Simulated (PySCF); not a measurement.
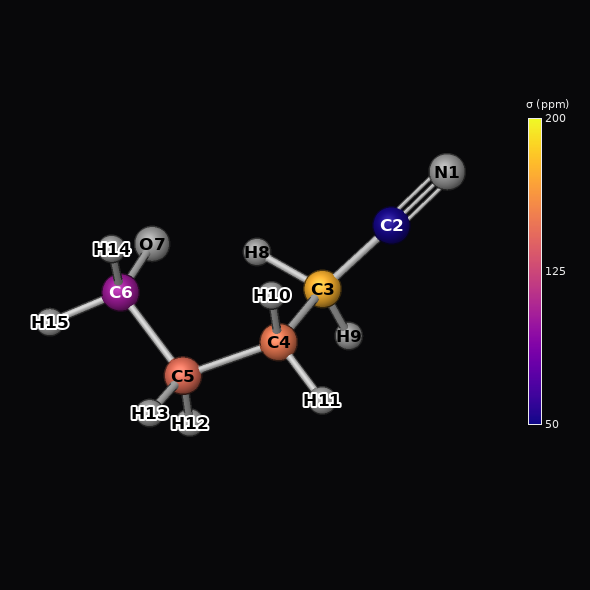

Atoms are coloured by their isotropic NMR shieldings (C only, the others grey). The species has charge −1 and is a spin singlet. The geometry was computed by an optimisation with GFN2-xTB. No frequency run is at hand to confirm it as a minimum. Level of theory: GIAO PBE0/pcSseg-1 NMR shielding, non-relativistic, gas phase (PySCF 2.14.0).

Give the isotropic NMR shieldings of the C atoms atom by atom.

```tsv
atom	σ (ppm)
C2	51.9
C3	174.9
C4	150.5
C5	145.7
C6	102.7
```

The PBE0/pcSseg-1 NMR shielding run behind this (15 atoms in its input) needed 29 s of wall time on one thread of Arm Neoverse N1, with a peak memory of 0.73 GiB. The host was shared with other jobs.
